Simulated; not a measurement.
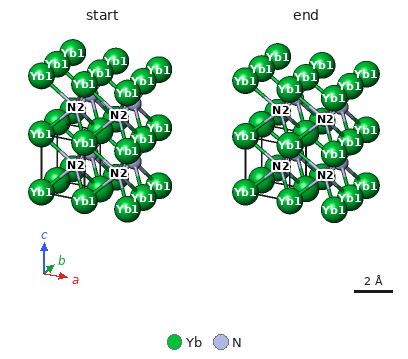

The structure of a crystal of YbN (built on the WC type) (coarse preliminary run) before (left) and after (right) a relaxation, at one scale.

Style: ball-and-stick. Shown: the cell of the calculation, repeated 2 × 2 × 2 with one cell outlined, slightly off an axis.

All numbers below come from an electronic-structure code, DFT PBE, scalar-relativistic, plane waves, PAW.

The input:
```yaml
crystal:
  lattice:
    - [3.211872999, 0.0, 0.0]
    - [-1.6059364995, 2.7815636109, 0.0]
    - [0.0, 0.0, 3.1346289176]
  atoms:
    - { symbol: Yb, position: [0.0, 0.0, 0.0], spin: 1.0 }
    - { symbol: "N", position: [0.6666666667, 0.3333333333, 0.5] }
basis:
  ecutwfc: 420
  ecutrho_ratio: 4
kpoints:
  mp_grid: { grid: [8, 8, 6] }
hamiltonian:
  xc: pbe
scf:
  occupations: { method: gaussian, width: 0.05 }
output:
  forces: true
  stress: true
  eigenvalues: true
  populations: true
magnetization:
  spin_polarized: true
relax:
  f_tol: 0.03
  max_steps: 60
  cell: { stress_tol: 0.3 }
```

Run as
```bash
dft run input.yaml --threads 2 --pin off --max-ram 2662MiB --backend cpu --events-out ev --progress --plain --runs-dir out
```

### Summarise the run.

The energy falls by 48.3 meV per atom in 2 accepted moves (3 points after the start). All forces vanish by symmetry, so only the cell relaxes. The pressure goes from 1.61 to 0.14 GPa. At 1 point the geometry stayed and the basis and grid were re-selected for the new cell (energy shift of 1.3 meV per atom at most each time). No atom moves by more than 0.005 Å relative to the cell. Cell: a = b 3.212 → 3.311 Å (+3.1 %), c 3.135 → 3.007 Å (−4.1 %). Volume +2.0 %. Some distances before and after: Yb1–Yb1 3.135 → 3.007 Å, Yb1–Yb1 (another image) 3.212 → 3.311 Å, Yb1–N2 2.428 → 2.432 Å. Bond angles that change, for instance: Yb1–N2–Yb1 80.4° → 76.4°, N2–Yb1–N2 80.4° → 76.4°, N2–Yb1–N2 82.8° → 85.8°. The space group stays P-6m2 (No. 187).

Limits of the set-up: 4f states are treated without a Hubbard U.

The PBE cell relaxation behind this (2 atoms in its input) took 18 s (wall time) on 2 threads of Arm Neoverse V1, with a peak memory of 0.34 GiB. The host was shared with other jobs. The program was a development build.
